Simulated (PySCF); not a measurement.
## Al$_{2}$H$_{4}$O$_{5}$: geometry relaxation

The run: geometry relaxation of Al$_{2}$H$_{4}$O$_{5}$, SMILES [OH][Al]([OH])[O][Al]([OH])[OH]. Method and program: PBE0-D3(BJ)/def2-SVP geometry optimisation, gas phase (PySCF 2.14.0).

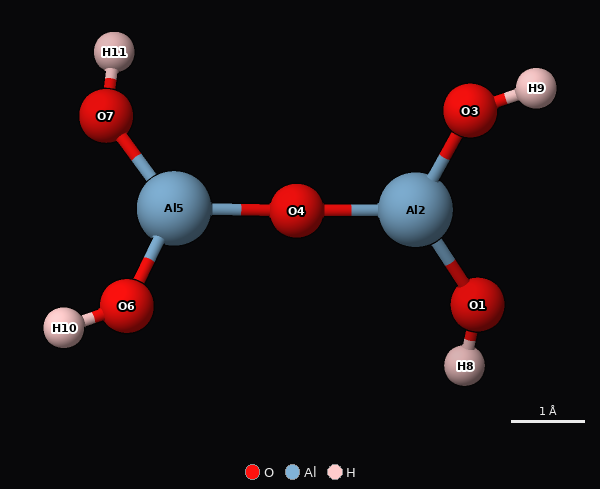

The input geometry (ball-and-stick view, seen on its broad side; atoms are numbered from 1 in the order of the input). Sticks mark near contacts.

### The input
```
{"job": {"xc": "PBE0", "basis": "def2-SVP", "d3": "d3bj", "grid": 2, "kind": "geom", "shake": 0.01}, "charge": 0, "multiplicity": 1}
O      2.386538     1.165536    -1.256807
Al     1.091460     1.246594    -0.195051
O      0.823893     2.566989     0.765099
O      0.022053     0.007627    -0.044998
Al    -1.086928    -1.260113     0.207051
O     -0.413774    -2.748521     0.394335
O     -2.718211    -1.036186     0.271747
H      2.735795     0.568173    -1.880547
H      1.260450     3.411190     0.943358
H     -0.722378    -3.637031     0.564087
H     -3.346210    -0.312758     0.242025
```

The first line tells a small driver script what to run in PySCF; the rest is the geometry in Å.

Run on 1 CPU thread, shared host.

Run as:
```bash
OMP_NUM_THREADS=1 python <driver script> task.json out
```

### What the program printed
```
step   0  E = -862.64713607  max force = 0.030764
step   1  E = -862.65543085  max force = 0.006081
step   2  E = -862.65570817  max force = 0.002008
step   3  E = -862.65590412  max force = 0.002983
step   4  E = -862.65599868  max force = 0.002150
step   5  E = -862.65602194  max force = 0.000753
step   6  E = -862.65602648  max force = 0.000328
optimisation converged
```

### Trajectory as extended XYZ (Å, eV, eV/Å), 7 frames, from step=0 to step=6
```
11
Properties=species:S:1:pos:R:3:forces:R:3 step=0 energy=-23473.82422
O     2.3865    1.1655   -1.2568   -0.1000   1.1917   0.7129
Al    1.0915    1.2466   -0.1951    0.7347  -0.0637  -0.5126
O     0.8239    2.5670    0.7651    0.1519   1.5820   0.7953
O     0.0221    0.0076   -0.0450   -1.2930  -1.3209   0.1099
Al   -1.0869   -1.2601    0.2071    1.0949   1.4849  -0.2107
O    -0.4138   -2.7485    0.3943    0.5290  -1.4426   0.1780
O    -2.7182   -1.0362    0.2717   -1.5044   0.1950   0.0444
H     2.7358    0.5682   -1.8805    0.3793  -0.9417  -0.8254
H     1.2605    3.4112    0.9434   -0.2352  -0.7014  -0.2529
H    -0.7224   -3.6370    0.5641   -0.0679   0.1879  -0.0302
H    -3.3462   -0.3128    0.2420    0.3107  -0.1712  -0.0085
11
Properties=species:S:1:pos:R:3:forces:R:3 step=1 energy=-23474.04993
O     2.4015    1.2981   -1.2178    0.0497   0.0644  -0.0209
Al    1.0702    1.2809   -0.1715   -0.0278  -0.0429   0.0208
O     0.8176    2.6515    0.7962   -0.2434  -0.3127   0.0138
O    -0.0170   -0.0048   -0.0518    0.2084   0.2413  -0.0687
Al   -1.0521   -1.2994    0.2076   -0.2290  -0.1399   0.0614
O    -0.3889   -2.8464    0.4017    0.1590   0.1549  -0.0372
O    -2.7391   -1.1435    0.2727    0.0868  -0.2512   0.0153
H     2.7042    0.6350   -1.8371   -0.0724  -0.0401   0.0546
H     1.3937    3.4091    0.8159    0.2130   0.2235  -0.0375
H    -0.8777   -3.6492    0.5673   -0.1355  -0.0738   0.0192
H    -3.2797   -0.3597    0.2275   -0.0088   0.1765  -0.0210
11
Properties=species:S:1:pos:R:3:forces:R:3 step=2 energy=-23474.05748
O     2.3998    1.2922   -1.2166    0.0775   0.1032  -0.0178
Al    1.0712    1.2852   -0.1686   -0.0367  -0.0693   0.0098
O     0.8118    2.6495    0.8027   -0.0225   0.0225   0.0415
O    -0.0160    0.0033   -0.0527    0.0187   0.0479  -0.0329
Al   -1.0535   -1.2962    0.2078   -0.0262   0.0261   0.0076
O    -0.3764   -2.8359    0.3970    0.0841  -0.0235   0.0015
O    -2.7397   -1.1524    0.2697   -0.0566  -0.0953   0.0116
H     2.6853    0.6128   -1.8257   -0.0457  -0.0589   0.0213
H     1.3942    3.4099    0.8168    0.0135  -0.0204  -0.0309
H    -0.8729   -3.6378    0.5591   -0.0569   0.0154   0.0000
H    -3.2711   -0.3592    0.2211    0.0506   0.0522  -0.0116
11
Properties=species:S:1:pos:R:3:forces:R:3 step=3 energy=-23474.06281
O     2.3984    1.3013   -1.2101    0.0803   0.0783  -0.0266
Al    1.0678    1.2892   -0.1637   -0.0225  -0.0310   0.0126
O     0.8069    2.6517    0.8087    0.0583   0.1534   0.0524
O    -0.0160    0.0073   -0.0554   -0.0959  -0.0968  -0.0065
Al   -1.0496   -1.2999    0.2060    0.1109   0.1138  -0.0246
O    -0.3694   -2.8385    0.3934    0.0368  -0.1029   0.0190
O    -2.7357   -1.1648    0.2655   -0.1405   0.0148   0.0069
H     2.6643    0.6002   -1.8035   -0.0125  -0.0574  -0.0078
H     1.3979    3.4086    0.8068   -0.0682  -0.1022  -0.0133
H    -0.8881   -3.6291    0.5509    0.0008   0.0492  -0.0079
H    -3.2438   -0.3546    0.2121    0.0525  -0.0192  -0.0042
11
Properties=species:S:1:pos:R:3:forces:R:3 step=4 energy=-23474.06538
O     2.3995    1.3067   -1.2045    0.0367   0.0319  -0.0119
Al    1.0640    1.2930   -0.1598    0.0010   0.0013   0.0112
O     0.8009    2.6542    0.8165    0.0525   0.1015   0.0197
O    -0.0188    0.0097   -0.0608   -0.0957  -0.0959  -0.0060
Al   -1.0462   -1.3020    0.2006    0.1106   0.0837  -0.0186
O    -0.3603   -2.8399    0.3897   -0.0017  -0.0740   0.0144
O    -2.7349   -1.1726    0.2606   -0.0934   0.0401   0.0009
H     2.6475    0.5845   -1.7817    0.0036  -0.0260  -0.0080
H     1.3982    3.4055    0.8026   -0.0516  -0.0588   0.0037
H    -0.8969   -3.6194    0.5445    0.0184   0.0238  -0.0040
H    -3.2201   -0.3482    0.2031    0.0198  -0.0276  -0.0014
11
Properties=species:S:1:pos:R:3:forces:R:3 step=5 energy=-23474.06602
O     2.4019    1.3099   -1.2005    0.0062   0.0018  -0.0015
Al    1.0622    1.2943   -0.1584    0.0047   0.0115   0.0132
O     0.7986    2.6560    0.8192    0.0200   0.0246  -0.0023
O    -0.0210    0.0091   -0.0653   -0.0332  -0.0320  -0.0135
Al   -1.0441   -1.3038    0.1964    0.0387   0.0184  -0.0005
O    -0.3595   -2.8436    0.3882   -0.0090  -0.0167   0.0038
O    -2.7349   -1.1731    0.2575   -0.0276   0.0183  -0.0013
H     2.6460    0.5810   -1.7719    0.0048  -0.0052  -0.0003
H     1.3973    3.4050    0.8036   -0.0188  -0.0152   0.0052
H    -0.9017   -3.6189    0.5432    0.0114   0.0053  -0.0006
H    -3.2120   -0.3444    0.1986    0.0028  -0.0108  -0.0022
11
Properties=species:S:1:pos:R:3:forces:R:3 step=6 energy=-23474.06614
O     2.4047    1.3090   -1.1969   -0.0035  -0.0043   0.0035
Al    1.0618    1.2945   -0.1579    0.0018   0.0051   0.0115
O     0.7973    2.6561    0.8204    0.0002  -0.0128  -0.0093
O    -0.0229    0.0093   -0.0691   -0.0002   0.0077  -0.0169
Al   -1.0447   -1.3033    0.1933   -0.0009  -0.0116   0.0079
O    -0.3593   -2.8432    0.3866   -0.0082   0.0091  -0.0012
O    -2.7365   -1.1720    0.2548    0.0072  -0.0010  -0.0015
H     2.6491    0.5787   -1.7668    0.0022   0.0018   0.0045
H     1.3960    3.4044    0.8081    0.0013   0.0081   0.0035
H    -0.9001   -3.6189    0.5425    0.0027  -0.0041   0.0013
H    -3.2128   -0.3431    0.1955   -0.0027   0.0020  -0.0033
```

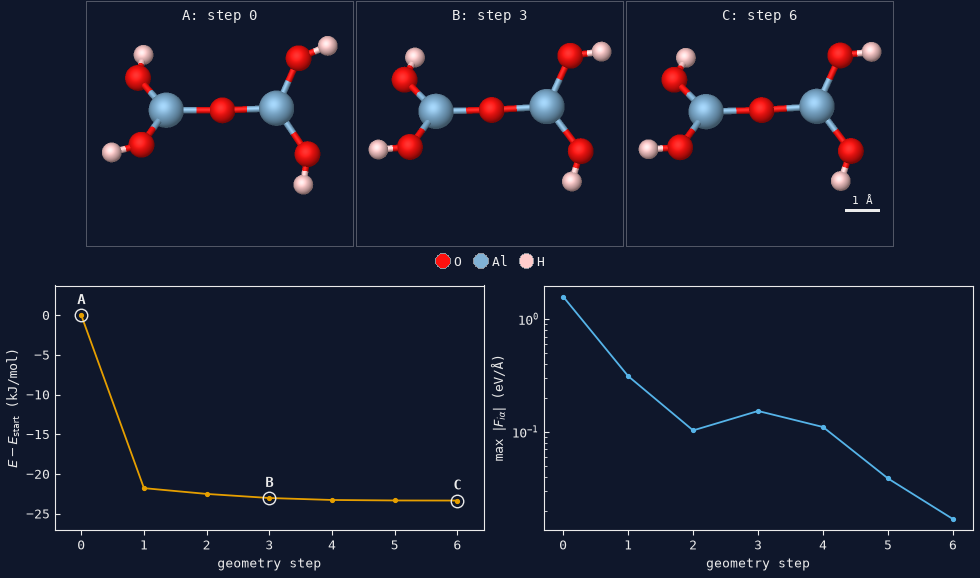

Frames of the relaxation (ball-and-stick view, seen at a tilt) above the curves, on which the letters mark them (steps are counted from 0).

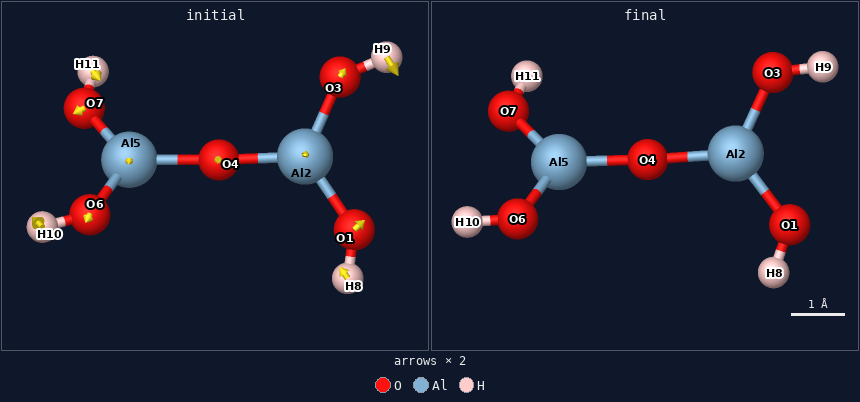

Before (left) and after (right) the relaxation, at one scale (ball-and-stick view, seen at a tilt). The yellow arrows give the displacements, magnified 2 times. The energy falls by 23.3 kJ/mol in 6 geometry steps. The largest force component goes from 1.6 to 0.017 eV/Å. The atom that moves furthest after the best rigid fit is H9 (0.21 Å). By element the largest moves are H 0.21 Å, O 0.14 Å, Al 0.06 Å. Among the contacts that change: Al5–O6 1.644 → 1.697 Å, Al2–O3 1.654 → 1.697 Å, Al2–O4 1.644 → 1.684 Å, O1–H8 0.932 → 0.958 Å. Among the angles that change: Al2–O3–H9 137.0° → 121.4°, Al5–O6–H10 136.8° → 121.7°, Al5–O7–H11 138.6° → 124.1°. (Atoms are counted from 1 in the order of the input.)

### Summary

- outcome: converged
- total energy: −862.656026 hartree
- dipole moment: 0.89 D
- point group: C2
- wall time: 85 s
- peak memory: 0.59 GiB

Hardware used: one thread of Arm Neoverse N1. The machine was shared with other jobs.
